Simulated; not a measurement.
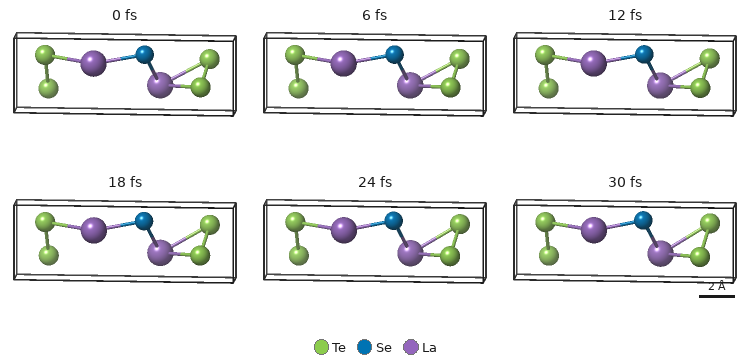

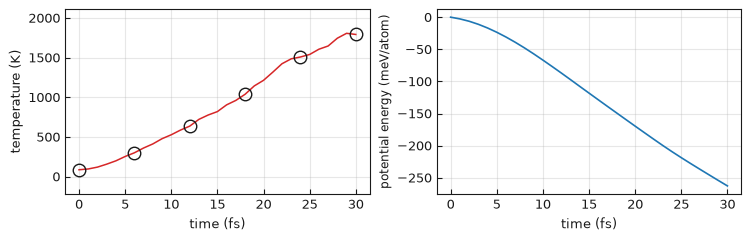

Molecular dynamics of a defect cell of composition La2Te4Se (7 atoms in the cell), 30 fs long. Frames and the history of the run. The picture is a ball-and-stick view of the simulation cell, seen from a free direction. Bonds to atoms that aren't drawn are left out.

Computed with DFT, PAW plane waves, PBEsol. Settings: plane-wave cutoff 420 eV; k-point mesh 4 × 2 × 4; cold smearing 0.15 eV; Langevin thermostat (NVT); set temperature 100 K; time step 1 fs.

**What happens in this trajectory?**

The mean temperature in the second half is 1371 K (standard deviation 314 K). That is above the set 100 K, because the structure releases potential energy faster than the thermostat removes it. The potential energy is still drifting at the end, so the run hasn't reached equilibrium. The potential energy in the second half lies on average 193 meV per atom below the first frame. The first frame is far from relaxed (forces up to 6.2 eV/Å), so much of the motion is the structure settling. Root-mean-square distances from the starting positions over the second half, with the common drift of all atoms taken out: Se 0.11 Å, Te 0.09 Å, La 0.06 Å. The run lasts only 30 fs, too short to tell vibration from diffusion.

Limits of the set-up: the periodic images lie only 4.3 Å apart, so the values are limited by the cell's size.

The run behind this (7 atoms in its input) took 3.3 min on 2 threads of Intel Xeon 6975P-C (Granite Rapids). Command: `dft run input.yaml --threads 2 --pin off --max-ram 2560MiB --backend cpu --events-out ev --progress --plain --runs-dir out`. The host was shared with other jobs. The program was a development build.
